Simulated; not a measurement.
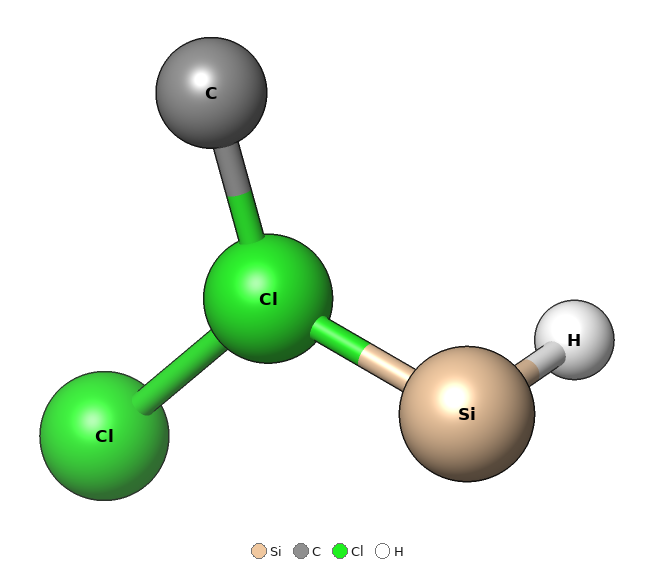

Starting geometry of the run.

Input file:

```yaml
crystal:
  periodic: [false, false, false]
  atoms:
    - {symbol: Si, position_ang: [0.572522, 1.394469, 0.133843]}
    - {symbol: C, position_ang: [-0.711436, -1.088935, 1.408836]}
    - {symbol: Cl, position_ang: [0.129706, -0.440124, 0.139920]}
    - {symbol: Cl, position_ang: [0.863194, -1.681255, -1.303405]}
    - {symbol: H, position_ang: [-0.715452, 1.581432, -0.651795]}
basis:
  gaussian: {orbitals: def2-SVP}
total_charge: 1
hamiltonian: {xc: pbe, dispersion: d4}
relax: {f_tol: 0.03, max_steps: 250}
```

Command:

```sh
dft run in.yaml --threads 2 --pin off --events-out ev --progress --plain --max-ram 4352MiB
```

What the program printed (its end):

```
mean field -33937.83570527 eV, -1247.1924582772 hartree, gradient 6.7e-6 eV, S^2 0.000000; 1 other end points of the search recorded, 0 dependent functions left out
the calculation of the forces begins
reference -33937.83573293 eV, -1247.1924592937 hartree; 27, 27 occupied and 46, 46 virtual orbitals, 802 factors
Total energy: -33937.98193742 eV, -1247.1978322098 hartree
Atom 0 at     0.523195     1.220963    -1.347791 Å, force     0.000661    -0.002661     0.001039 eV/Å
Atom 1 at    -1.150907    -0.097707     1.034697 Å, force     0.000391     0.001411    -0.001565 eV/Å
Atom 2 at    -0.277766    -1.484615     1.182911 Å, force     0.001044    -0.001421     0.000050 eV/Å
Atom 3 at     1.691534    -0.441726    -1.279493 Å, force    -0.000622     0.001285    -0.000291 eV/Å
Atom 4 at    -0.647522     0.568671     0.137074 Å, force    -0.001474     0.001385     0.000767 eV/Å
Dipole moment:    -0.016541     0.467747    -0.298693 e Å
```

Timing: the run behind this (5 atoms in its input) took 68 s (wall time) on 2 threads of Arm Neoverse V2. The host was shared, and the program was a development build.
